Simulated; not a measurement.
# KSi3: from a guess to a relaxed structure

The task: take a trial cell of KSi3 to zero force and stress.

Method: DFT PBE, scalar-relativistic, plane waves, PAW.

### 1 The structure to begin with

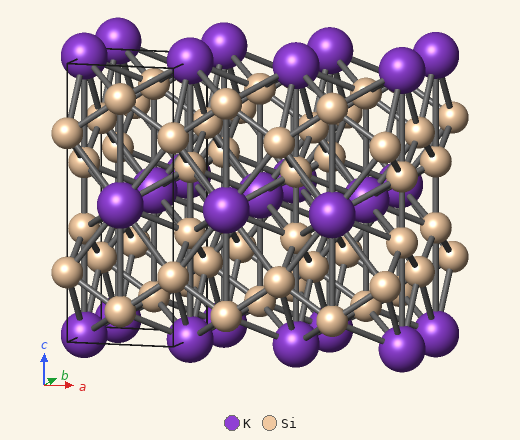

The starting structure, seen slightly off an axis (potassium purple, silicon light orange). 3×2×1 cells are drawn. Atoms on the faces are drawn again on the opposite ones.

Coordinates:

```cif
data_structure
_symmetry_space_group_name_H-M 'P4_2/mmc'
_symmetry_Int_Tables_number 131
_cell_length_a 3.5497
_cell_length_b 3.5497
_cell_length_c 8.9816
_cell_angle_alpha 90.000
_cell_angle_beta 90.000
_cell_angle_gamma 90.000
_cell_volume 113.17
loop_
_atom_site_label
_atom_site_type_symbol
_atom_site_symmetry_multiplicity
_atom_site_Wyckoff_symbol
_atom_site_fract_x
_atom_site_fract_y
_atom_site_fract_z
_atom_site_occupancy
K1 K 2 c 0.00000 0.50000 0.00000 1
Si1 Si 4 i 0.00000 0.50000 0.38136 1
Si2 Si 2 e 0.00000 0.00000 0.75000 1
```

The cell is invented: 3-, 4-connected net of one element, guests in its cages (P4_2/mmc, No. 131). The dimensions are guesses.

### 2 A first look at the guess

input.yaml

```yaml
crystal:
  lattice:
    - [3.54970869, 0.0, 0.0]
    - [0.0, 3.54970869, 0.0]
    - [0.0, 0.0, 8.98156177]
  atoms:
    - { symbol: K, position: [0.0, 0.5, 0.0] }
    - { symbol: K, position: [0.5, 0.0, 0.5] }
    - { symbol: Si, position: [0.0, 0.5, 0.38135694] }
    - { symbol: Si, position: [0.5, 0.0, 0.11864306] }
    - { symbol: Si, position: [0.0, 0.5, 0.61864306] }
    - { symbol: Si, position: [0.5, 0.0, 0.88135694] }
    - { symbol: Si, position: [0.0, 0.0, 0.75] }
    - { symbol: Si, position: [0.0, 0.0, 0.25] }
basis:
  ecutwfc: 420
kpoints:
  mp_grid: { grid: [6, 6, 2] }
hamiltonian:
  xc: pbe
scf:
  occupations: { method: gaussian, width: 0.1 }
  lower_state_search: "off"
output:
  forces: true
  stress: true
  eigenvalues: true
```

The run is started by

```console
$ dft run input.yaml --threads 1 --pin off --max-ram 2560MiB --backend cpu --events-out ev --progress --plain --runs-dir out
```

What it wrote, cut to the lines that bear on the results:

```text
Warning: RAYON_NUM_THREADS=1 ignored (pool sized by the plan → 1); use --threads N
[...]
Pseudopotentials: kind: paw
Pseudopotential: K, paw, valence charge 9, recommended cutoff 420 eV (normal), K.paw
Pseudopotential: Si, paw, valence charge 4, recommended cutoff 420 eV (normal), Si.paw
Functional definition: PBE
[...]
Crystal: 8 atoms, lattice volume = 113.172 Å³
Basis set: ecut = 420 eV, 2187 PW (Γ), exchange–correlation on 48×48×128 points (8 copies of the dense FFT grid, shifted against one another)
Bands: 29, of which v1, the nominal top of the filled ones, is band 21 counted from 1 (20 counted from 0)
Symmetry: 16 space group operations
Space group: P42/mmc (ITA 131), of the structure as read, at distance tolerance 4.8e-5 Å
k-points: 20 of 72
[...]
SCF iter   1: F=—  HF=-6878.949575 eV  |F-HF|=—  |Δ(HF+E_count)|=         —  Δρ=7.15e-3  dr2=1.39e-1  ethr=1.77e-3  ⟨swp⟩=9.1  Hψ=3330  notcnv=0  defer=1
[...]
SCF iter   6: F=-6878.904655 eV  HF=-6878.904655 eV  |F-HF|=9.51e-9  |Δ(HF+E_count)|=   3.38e-7  Δρ=5.12e-6  dr2=2.37e-8  ethr=2.38e-10  ⟨swp⟩=10.1  Hψ=2818  notcnv=0
[...]
SCF converged after 6 iterations
Free energy (F): -6878.904655 eV
[...]
E sigma→0 (E₀):  -6878.896128 eV
Entropy (-TS):   -0.017055 eV (-2.132 meV/atom)
Fermi energy:    11.826662 eV
[...]
--- Forces (eV/Å), atoms counted from 1 ---
  atom   1  K      0.00000000     0.00000000     0.00000000
  atom   2  K      0.00000000     0.00000000     0.00000000
  atom   3  Si     0.00000000     0.00000000    -0.64727436
  atom   4  Si     0.00000000     0.00000000     0.64727436
  atom   5  Si     0.00000000     0.00000000     0.64727436
  atom   6  Si     0.00000000     0.00000000    -0.64727436
  atom   7  Si     0.00000000     0.00000000     0.00000000
  atom   8  Si     0.00000000     0.00000000     0.00000000
[...]
--- Stress (GPa, compression-positive) ---
       62.429294       0.000000       0.000000
        0.000000      62.429294       0.000000
        0.000000       0.000000      61.076136
  P = ⅓ Tr σ = 61.9782 GPa (619.782 kbar)
--- Band table (eV; the first three rows and the last of 20) ---
[...]
```

It took 1.1 s on 1 thread of AMD EPYC 9R45 (Zen 5), shared host; peak memory 0.41 GiB.

The probe gives pressure 62.0 GPa, largest force 0.65 eV/Å, gap on this mesh none (metal). A cheap, loose relaxation comes first.

### 3 Coarse relaxation

Changes to input.yaml since step 2:

```diff
@@ -27 +27,6 @@
   eigenvalues: true
+relax:
+  adjacent_minimum: "off"
+  f_tol: 0.04
+  max_steps: 70
+  cell: { stress_tol: 0.4 }
```

The run is started by

```console
$ dft run input.yaml --threads 1 --pin off --max-ram 2560MiB --backend cpu --events-out ev --progress --plain --runs-dir out
```

What it wrote:

```text
Warning: RAYON_NUM_THREADS=1 ignored (pool sized by the plan → 1); use --threads N
Engine: dft, x86_64-unknown-linux-gnu
[... 4 set-up lines as earlier in the session ...]
  parameter kappa = 0.804
  parameter beta = 0.06672455060314922
  exchange = pbe_x(kappa = kappa, mu = beta*pi^2/3)
  correlation = pbe_c(beta = beta)
Crystal: 8 atoms, lattice volume = 113.172 Å³
Basis set: ecut = 420 eV, 2187 PW (Γ), exchange–correlation on 48×48×128 points (8 copies of the dense FFT grid, shifted against one another)
Bands: 29, of which v1, the nominal top of the filled ones, is band 21 counted from 1 (20 counted from 0)
[... 2 set-up lines as earlier in the session ...]
k-points: 20 of 72
Non-local potential: K, projectors of the file, l = 0: 3, l = 1: 2, l = 2: 2
Non-local potential: Si, projectors of the file, l = 0: 2, l = 1: 2, l = 2: 2
PAW form: soft (Blöchl's): semilocal exchange-correlation on the pseudo side does not see the compensation charge
PAW one-centre angular grid: K, 110 points (default); XC on 64 Gauss nodes
PAW one-centre angular grid: Si, 110 points (default); XC on 64 Gauss nodes
Initial density: superposition of atomic densities (neutral atoms: chi_scale 0, normalization atom), corrected by the library's trained network
Initial wavefunctions: pseudopotential atomic-orbital guess
Functional: x = pbe(κ = 0.804, μ = 0.2195149727645171), c = pbe(β = 0.06672455060314922)
SCF iter   1: F=—  HF=-6878.949575 eV  |F-HF|=—  |Δ(HF+E_count)|=         —  Δρ=7.15e-3  dr2=1.39e-1  ethr=1.77e-3  ⟨swp⟩=9.1  Hψ=3330  notcnv=0  defer=1
preconditioner: auto → Kerker (q_TF=auto, 2.313 Å⁻¹)  [metal: Δε(μ)=0.044 eV  Ē_g=10.942 eV  σ=0.100 eV  W_gap=0.24  n_scr=26 (ndim 8)  ℏωp=21.5 eV  f_vac=0.000  D(μ)=3.91/eV (n_scr^D=26)]
SCF iter   2: F=—  HF=-6878.921674 eV  |F-HF|=—  |Δ(HF+E_count)|=   2.79e-2  Δρ=4.27e-3  dr2=5.21e-2  ethr=3.31e-4  ⟨swp⟩=1.0  Hψ=740  notcnv=0  defer=3
SCF iter   3: F=—  HF=-6878.904661 eV  |F-HF|=—  |Δ(HF+E_count)|=   1.70e-2  Δρ=6.62e-4  dr2=6.97e-4  ethr=1.24e-4  ⟨swp⟩=2.0  Hψ=740  notcnv=0  defer=3
SCF iter   4: F=—  HF=-6878.904529 eV  |F-HF|=—  |Δ(HF+E_count)|=   1.32e-4  Δρ=1.96e-4  dr2=3.98e-5  ethr=1.66e-6  ⟨swp⟩=2.2  Hψ=873  notcnv=0  defer=3
SCF iter   5: F=—  HF=-6878.904655 eV  |F-HF|=—  |Δ(HF+E_count)|=   1.26e-4  Δρ=2.92e-5  dr2=6.92e-7  ethr=9.47e-8  ⟨swp⟩=2.3  Hψ=934  notcnv=0  defer=15
SCF iter   6: F=-6878.904655 eV  HF=-6878.904655 eV  |F-HF|=9.50e-9  |Δ(HF+E_count)|=   3.38e-7  Δρ=5.12e-6  dr2=2.37e-8  ethr=2.38e-10  ⟨swp⟩=10.0  Hψ=2815  notcnv=0
SCF 1 converged in 6 iterations: F = -6878.904655 eV  dr2 = 2.37e-8
relax step   1: F+E_penalty+E_count = -6878.90465508 eV  Δ(F+E_penalty+E_count) = +0.000e0 eV  max|allowed force component| = 6.473e-1 eV/Å  Δτ_max = 0.0000 Å  P = +61.978 GPa  Ω = 113.172 Å³  (6 SCF iters, dr2 threshold 1.00e-7 eV, accepted)
Crystal: 8 atoms, lattice volume = 129.289 Å³
Basis set: ecut = 420 eV, 2511 PW (Γ), exchange–correlation on 48×48×128 points (8 copies of the dense FFT grid, shifted against one another)
Initial density: handed on by an earlier stage of this run
Initial wavefunctions: those handed on with the density
iter 1 solved again at ethr=4.06e-4 eV; its pass at ethr=3.10e-3 eV (dr2=1.71e-1 eV) is discarded
SCF iter   1: F=—  HF=-6883.641010 eV  |F-HF|=—  |Δ(HF+E_count)|=         —  Δρ=9.17e-3  dr2=1.71e-1  ethr=4.06e-4  ⟨swp⟩=1.0  Hψ=3323  notcnv=0
preconditioner: auto → Kerker (q_TF=auto, 2.262 Å⁻¹)  [metal: Δε(μ)=0.007 eV  Ē_g=10.575 eV  σ=0.100 eV  W_gap=0.04  n_scr=26 (ndim 8)  ℏωp=20.1 eV  f_vac=0.000  D(μ)=5.29/eV (n_scr^D=48)]
SCF iter   2: F=—  HF=-6883.594009 eV  |F-HF|=—  |Δ(HF+E_count)|=   4.70e-2  Δρ=5.57e-3  dr2=6.75e-2  ethr=4.06e-4  ⟨swp⟩=1.0  Hψ=580  notcnv=0
SCF iter   3: F=—  HF=-6883.569817 eV  |F-HF|=—  |Δ(HF+E_count)|=   2.42e-2  Δρ=8.36e-4  dr2=1.05e-3  ethr=1.61e-4  ⟨swp⟩=2.2  Hψ=850  notcnv=0
SCF iter   4: F=—  HF=-6883.569835 eV  |F-HF|=—  |Δ(HF+E_count)|=   1.80e-5  Δρ=1.98e-4  dr2=7.81e-5  ethr=2.50e-6  ⟨swp⟩=2.5  Hψ=942  notcnv=0
SCF iter   5: F=—  HF=-6883.570165 eV  |F-HF|=—  |Δ(HF+E_count)|=   3.30e-4  Δρ=3.70e-5  dr2=2.49e-6  ethr=1.86e-7  ⟨swp⟩=2.0  Hψ=837  notcnv=0
SCF iter   6: F=-6883.570166 eV  HF=-6883.570166 eV  |F-HF|=4.82e-8  |Δ(HF+E_count)|=   7.79e-7  Δρ=8.71e-6  dr2=1.81e-7  ethr=1.90e-9  ⟨swp⟩=6.5  Hψ=2675  notcnv=0
SCF 2 converged in 6 iterations: F = -6883.570166 eV  dr2 = 1.81e-7
relax step   2: F+E_penalty+E_count = -6883.57016602 eV  Δ(F+E_penalty+E_count) = -4.666e0 eV  max|allowed force component| = 1.283e-1 eV/Å  Δτ_max = 0.0093 Å  P = +32.948 GPa  Ω = 129.289 Å³  energy of the carried Pulay correction = -2.662e-3 eV  (6 SCF iters, dr2 threshold 8.00e-7 eV, accepted)
Crystal: 8 atoms, lattice volume = 146.061 Å³
Basis set: ecut = 420 eV, 2889 PW (Γ), exchange–correlation on 48×48×128 points (8 copies of the dense FFT grid, shifted against one another)
iter 1 solved again at ethr=2.51e-4 eV; its pass at ethr=3.10e-3 eV (dr2=1.06e-1 eV) is discarded
SCF iter   1: F=—  HF=-6886.107372 eV  |F-HF|=—  |Δ(HF+E_count)|=         —  Δρ=6.88e-3  dr2=1.06e-1  ethr=2.51e-4  ⟨swp⟩=1.0  Hψ=3278  notcnv=0
preconditioner: auto → Kerker (q_TF=auto, 2.217 Å⁻¹)  [metal: Δε(μ)=0.059 eV  Ē_g=10.215 eV  σ=0.100 eV  W_gap=0.31  n_scr=26 (ndim 8)  ℏωp=18.9 eV  f_vac=0.000  D(μ)=4.27/eV (n_scr^D=30)]
SCF iter   2: F=—  HF=-6886.081317 eV  |F-HF|=—  |Δ(HF+E_count)|=   2.61e-2  Δρ=4.26e-3  dr2=4.35e-2  ethr=2.51e-4  ⟨swp⟩=1.0  Hψ=580  notcnv=0
SCF iter   3: F=—  HF=-6886.067647 eV  |F-HF|=—  |Δ(HF+E_count)|=   1.37e-2  Δρ=6.40e-4  dr2=7.10e-4  ethr=1.04e-4  ⟨swp⟩=2.1  Hψ=814  notcnv=0
SCF iter   4: F=—  HF=-6886.068308 eV  |F-HF|=—  |Δ(HF+E_count)|=   6.61e-4  Δρ=1.57e-4  dr2=7.26e-5  ethr=1.69e-6  ⟨swp⟩=2.5  Hψ=907  notcnv=0
SCF iter   5: F=—  HF=-6886.068318 eV  |F-HF|=—  |Δ(HF+E_count)|=   9.53e-6  Δρ=3.47e-5  dr2=2.44e-6  ethr=1.73e-7  ⟨swp⟩=2.0  Hψ=842  notcnv=0
SCF iter   6: F=-6886.068319 eV  HF=-6886.068319 eV  |F-HF|=5.49e-8  |Δ(HF+E_count)|=   7.78e-7  Δρ=8.35e-6  dr2=2.30e-7  ethr=1.90e-9  ⟨swp⟩=6.8  Hψ=2675  notcnv=0
SCF 3 converged in 6 iterations: F = -6886.068319 eV  dr2 = 2.30e-7
relax step   3: F+E_penalty+E_count = -6886.06831856 eV  Δ(F+E_penalty+E_count) = -2.498e0 eV  max|allowed force component| = 5.725e-2 eV/Å  Δτ_max = 0.0066 Å  P = +15.414 GPa  Ω = 146.061 Å³  energy of the carried Pulay correction = -5.083e-3 eV  (6 SCF iters, dr2 threshold 8.00e-7 eV, accepted)
[... from here on, the SCF cycles and remarks between the steps are left out ...]
relax step   4: F+E_penalty+E_count = -6887.17238227 eV  Δ(F+E_penalty+E_count) = -1.104e0 eV  max|allowed force component| = 2.639e-1 eV/Å  Δτ_max = 0.0097 Å  P = +6.215 GPa  Ω = 161.507 Å³  energy of the carried Pulay correction = -7.057e-3 eV  (6 SCF iters, dr2 threshold 8.00e-7 eV, accepted)
relax step   5: F+E_penalty+E_count = -6887.62166697 eV  Δ(F+E_penalty+E_count) = -4.493e-1 eV  max|allowed force component| = 5.019e-2 eV/Å  Δτ_max = 0.0143 Å  P = +2.891 GPa  Ω = 170.454 Å³  energy of the carried Pulay correction = -8.104e-3 eV  (6 SCF iters, dr2 threshold 8.00e-7 eV, accepted)
relax step   6: F+E_penalty+E_count = -6887.65823614 eV  Δ(F+E_penalty+E_count) = -3.657e-2 eV  max|allowed force component| = 5.057e-1 eV/Å  Δτ_max = 0.0528 Å  P = +0.895 GPa  Ω = 176.102 Å³  energy of the carried Pulay correction = -8.733e-3 eV  (6 SCF iters, dr2 threshold 8.00e-7 eV, accepted)
relax step   7: F+E_penalty+E_count = -6887.73867231 eV  Δ(F+E_penalty+E_count) = -8.044e-2 eV  max|allowed force component| = 3.616e-2 eV/Å  Δτ_max = 0.0413 Å  P = +0.683 GPa  Ω = 177.610 Å³  energy of the carried Pulay correction = -8.897e-3 eV  (6 SCF iters, dr2 threshold 8.00e-7 eV, accepted)
relax step   8: F+E_penalty+E_count = -6887.74349574 eV  Δ(F+E_penalty+E_count) = -4.823e-3 eV  max|allowed force component| = 3.200e-3 eV/Å  Δτ_max = 0.0044 Å  P = -0.171 GPa  Ω = 180.712 Å³  energy of the carried Pulay correction = -9.229e-3 eV  (5 SCF iters, dr2 threshold 8.00e-7 eV, accepted)
relax step   9: F+E_penalty+E_count = -6887.88868699 eV  Δ(F+E_penalty+E_count) = -1.452e-1 eV  max|allowed force component| = 4.924e-3 eV/Å  Δτ_max = 0.0000 Å  P = +0.507 GPa  Ω = 180.712 Å³  stress off target by 7.74e-1 GPa  SCF on the basis re-selected at this cell (its energy is not comparable with the rows above)  (6 SCF iters)
relax step  10: F+E_penalty+E_count = -6887.89620243 eV  Δ(F+E_penalty+E_count) = -7.515e-3 eV  max|allowed force component| = 1.170e-2 eV/Å  Δτ_max = 0.0029 Å  P = +0.067 GPa  Ω = 182.643 Å³  energy of the carried Pulay correction = -1.891e-4 eV  (5 SCF iters, dr2 threshold 8.00e-7 eV, accepted)
iter 1 solved again at ethr=1.50e-7 eV; its pass at ethr=3.10e-3 eV (dr2=6.28e-5 eV) is discarded
SCF iter   1: F=—  HF=-6887.896379 eV  |F-HF|=—  |Δ(HF+E_count)|=         —  Δρ=9.88e-6  dr2=6.91e-8  ethr=1.50e-7  ⟨swp⟩=3.0  Hψ=4821  notcnv=0
preconditioner: auto → Kerker (q_TF=auto, 2.135 Å⁻¹)  [metal: Δε(μ)=0.049 eV  Ē_g=9.706 eV  σ=0.100 eV  W_gap=0.26  n_scr=38 (ndim 8)  ℏωp=16.9 eV  f_vac=0.000  D(μ)=2.19/eV (n_scr^D=8)]
SCF iter   2: F=—  HF=-6887.896400 eV  |F-HF|=—  |Δ(HF+E_count)|=   2.12e-5  Δρ=5.53e-6  dr2=3.93e-8  ethr=1.65e-10  ⟨swp⟩=2.2  Hψ=1038  notcnv=0
SCF iter   3: F=—  HF=-6887.896400 eV  |F-HF|=—  |Δ(HF+E_count)|=   1.56e-7  Δρ=1.72e-6  dr2=1.04e-8  ethr=9.35e-11  ⟨swp⟩=2.9  Hψ=853  notcnv=0
SCF iter   4: F=-6887.896400 eV  HF=-6887.896400 eV  |F-HF|=1.30e-9  |Δ(HF+E_count)|=   5.99e-9  Δρ=7.52e-7  dr2=7.76e-10  ethr=1.22e-11  ⟨swp⟩=6.9  Hψ=2469  notcnv=0
SCF 11 converged in 4 iterations: F = -6887.896400 eV  dr2 = 7.76e-10
relax step  11: F+E_penalty+E_count = -6887.89640038 eV  Δ(F+E_penalty+E_count) = -1.980e-4 eV  max|allowed force component| = 1.173e-2 eV/Å  Δτ_max = 0.0000 Å  P = +0.067 GPa  Ω = 182.643 Å³  stress off target by 1.28e-1 GPa  SCF on the basis re-selected at this cell (its energy is not comparable with the rows above)  (4 SCF iters)
basis re-selected at this cell: Δ(F+E_penalty+E_count) = -1.980e-4 eV, ΔP = +0.000 GPa vs the last step (what re-selecting the basis moved, of the pressure what is left beyond the Pulay correction that the steps carried, after the strain that the cell walked since its last selection, with what the two solves' SCF thresholds leave and, on support functions, any second-order correction that the steps lacked; it is no measure of the basis error at this ecutwfc). This SCF's stress stands 1.28e-1 GPa from its target on what of the cell is left free (relax.cell.stress_tol is 4.00e-1 GPa) and its largest allowed force component is 1.17e-2 eV/Å (relax.f_tol is 4.00e-2 eV/Å): within both
SCF converged after 4 iterations
Free energy (F): -6887.896400 eV
Harris-Foulkes:  -6887.896400 eV  (|F-HF|=1.30e-9)
Internal energy: -6887.885443 eV  (E = F + TS)
E sigma→0 (E₀):  -6887.890922 eV
Entropy (-TS):   -0.010958 eV (-1.370 meV/atom)
Fermi energy:    6.315463 eV
--- Per-component energies (eV) ---
  E_band       = -150.898213
  E_kinetic    = 744.933893
  E_local      = -1311.861128  (includes V_loc(G=0)·N_el)
  E_nonlocal   = 179.976328
  E_hartree    = 457.043414
  E_xc         = -598.912906
  E_vxc        = -606.864200  (∫ρ·V_xc dr)
  E_paw        = -4638.652972  (= ΣΔE_a)
  E_vpaw       = -71.170068  (= ΣTr[D̂ρ^β])
  E_aug_tail   = 0.000034  (compensation charges beyond the density's cutoff)
  E_ewald      = -1720.412106
  E_smearing   = -0.010958  (= −TS)
  E_closure    = 0.000000  (closes the sum)
  Σ components = -6887.896400   (vs F -6887.896400, Δ=0.00e0)
--- Forces (eV/Å), atoms counted from 1 ---
  atom   1  K      0.00000000     0.00000000     0.00000000
  atom   2  K     -0.00000000     0.00000000     0.00000000
  atom   3  Si     0.00000000     0.00000000     0.01172719
  atom   4  Si     0.00000000     0.00000000    -0.01172719
  atom   5  Si     0.00000000     0.00000000    -0.01172719
  atom   6  Si     0.00000000     0.00000000     0.01172719
  atom   7  Si     0.00000000     0.00000000    -0.00000000
  atom   8  Si     0.00000000     0.00000000     0.00000000
  max |Σ_I F_I| component: 8.33e-17 eV/Å
--- Stress (GPa, compression-positive) ---
        0.128103      -0.000000       0.000000
       -0.000000       0.128103       0.000000
        0.000000       0.000000      -0.054403
  P = ⅓ Tr σ = 0.0673 GPa (0.673 kbar)
--- Band table (eV; the first three rows and the last of 20) ---
  k-point 0: bands = ["-24.0494", "-24.0482", "-7.8456", "-7.7056", "-7.6582", "-7.6582", "-7.5392", "-7.5392", "-4.8154", "-3.5410", "-2.8691", "0.4488", "0.5518", "2.8362", "2.8362", "3.2573", "3.2573", "4.9589", "5.0678", "5.2969", "5.4165", "5.8300", "5.8300", "6.5986", "7.9997", "7.9997", "9.3396", "9.3396", "9.4114"]
  k-point 1: bands = ["-24.0488", "-24.0488", "-7.7802", "-7.7802", "-7.6581", "-7.6581", "-7.5394", "-7.5394", "-4.3785", "-4.3785", "-1.5586", "-1.5586", "2.8245", "2.8245", "2.8805", "2.8805", "3.2535", "3.2535", "5.4513", "5.4513", "6.2477", "6.2477", "6.2517", "6.2517", "6.9795", "6.9795", "8.9474", "8.9474", "10.6018"]
  k-point 2: bands = ["-24.0482", "-24.0472", "-7.8245", "-7.7196", "-7.7040", "-7.6541", "-7.5792", "-7.5344", "-4.6192", "-3.4389", "-2.7792", "0.1999", "0.3033", "2.2998", "2.6296", "2.8659", "3.3495", "4.5610", "5.3014", "5.6861", "5.7259", "5.8347", "6.5828", "6.7527", "7.8550", "7.9696", "8.8887", "8.9350", "9.8125"]
  k-point 19: bands = ["-24.0403", "-24.0403", "-7.8019", "-7.8019", "-7.6993", "-7.6993", "-7.6193", "-7.6193", "-2.7684", "-2.7684", "-2.1127", "-2.1127", "-0.5358", "-0.5358", "2.9452", "2.9452", "2.9781", "2.9781", "3.8944", "3.8944", "6.4688", "6.4688", "7.1153", "7.1153", "9.2252", "9.2252", "10.8510", "10.8510", "11.8171"]
--- Relaxed structure (9 steps of the walk, 9 accepted, 2 SCFs on fresh bases) ---
  F+E_penalty+E_count = -6887.89640038 eV   max|allowed force component| = 1.173e-2 eV/Å   (the final SCF, on the basis selected at the relaxed cell)
  cell:  # Å, volume = 182.6428 Å³
    - [4.432983263189566, -2.8267285080405582e-34, 0.0]
    - [-2.8267285080405582e-34, 4.432983263189566, 0.0]
    - [0.0, 0.0, 9.294166572244324]
  atoms:
    - { symbol: K, position: [-7.831090615000706e-35, 0.5, 1.448570571911354e-19] }
    - { symbol: K, position: [0.5, 1.8809453100982776e-36, 0.5] }
    - { symbol: Si, position: [-7.735718740122484e-36, 0.5, 0.3757905585102231] }
    - { symbol: Si, position: [0.5, -3.62942968286569e-36, 0.12420944148977686] }
    - { symbol: Si, position: [-1.3034156233357067e-35, 0.5, 0.624209441489777] }
    - { symbol: Si, position: [0.5, 3.973828119925896e-37, 0.8757905585102232] }
    - { symbol: Si, position: [1.218640623443953e-35, -2.3842968719555603e-37, 0.7500000000000001] }
    - { symbol: Si, position: [1.155059373525138e-35, -6.623046866543223e-37, 0.25] }
```

It took 14 s on 1 thread of AMD EPYC 9R45 (Zen 5), shared host; peak memory 0.49 GiB.

The steps of the relaxation:

| step | energy from step 1 (eV/cell) | largest force component (eV/Å) | pressure (GPa) | volume (Å³) |
| --- | --- | --- | --- | --- |
| 1 | 0.0000 | 0.6473 | 61.98 | 113.17 |
| 2 | -4.6655 | 0.1283 | 32.95 | 129.29 |
| 3 | -7.1637 | 0.0572 | 15.41 | 146.06 |
| 4 | -8.2677 | 0.2639 | 6.21 | 161.51 |
| 5 | -8.7170 | 0.0502 | 2.89 | 170.45 |
| 6 | -8.7536 | 0.5057 | 0.89 | 176.10 |
| 7 | -8.8340 | 0.0362 | 0.68 | 177.61 |
| 8 | -8.8388 | 0.0032 | -0.17 | 180.71 |
| 9 | -8.9840 | 0.0049 | 0.51 | 180.71 |
| 10 | -8.9915 | 0.0117 | 0.07 | 182.64 |
| 11 | -8.9917 | 0.0117 | 0.07 | 182.64 |

Step 1 is the start. Steps 9, 11 each repeat the geometry before them on a plane-wave basis chosen anew, so the energy can jump there without any move.

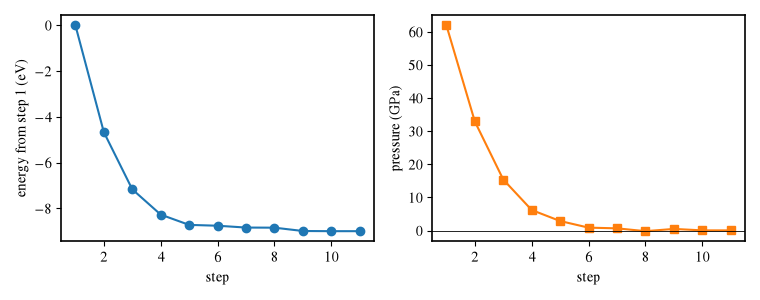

Energy and pressure along the relaxation.

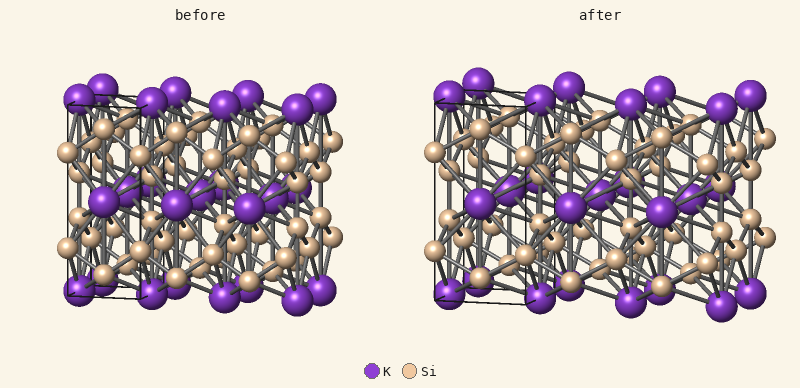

The structure before (left) and after (right) the relaxation, drawn at the same scale.

|  | before | after | change |
| --- | --- | --- | --- |
| a (Å) | 3.550 | 4.433 | +24.9 % |
| b (Å) | 3.550 | 4.433 | +24.9 % |
| c (Å) | 8.982 | 9.294 | +3.5 % |
| volume (Å³/atom) | 14.15 | 22.83 | +61.4 % |
| shortest distance (Å) | 2.131 | 2.309 | +8.3 % |
| space group (0.01 Å) | P4_2/mmc | P4_2/mmc | same |

Forces and stress were held to the start's 16 operations: a distortion of lower symmetry was not tested.

(Part 1 of 2 ends here.)
